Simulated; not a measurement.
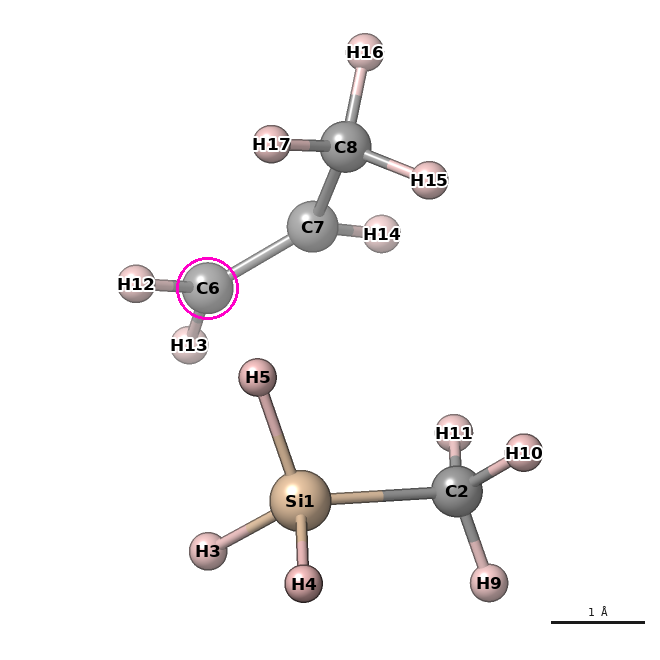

Orthographic view. Depth is shown by fading: the farther an atom, the more it takes the colour of the background. The geometry was computed by an optimisation with PBE0-D4/def2-TZVP. No frequency run is at hand to confirm it as a minimum.

### Name the neighbours of the circled atom.

The circled atom is C6; it is bonded to C7, H12, H13.

### Of C2 and H10, which is nearer the viewer?

H10; the bond to C2 points away from the viewer, so it looks shorter than its 1.09 Å.

### What is the shortest path along bonds from the circled atom to H15?

C6–C7–C8–H15, 3 bonds; through space the two are 3.21 Å apart.

### Which two atoms are farthest apart in space?

H4 and H16, 6.54 Å.

The PBE0-D4/def2-TZVP run behind this (17 atoms in its input) took 74 s on 8 threads of Arm Neoverse V1. The host was shared, so the time is rough. The program was a development build.
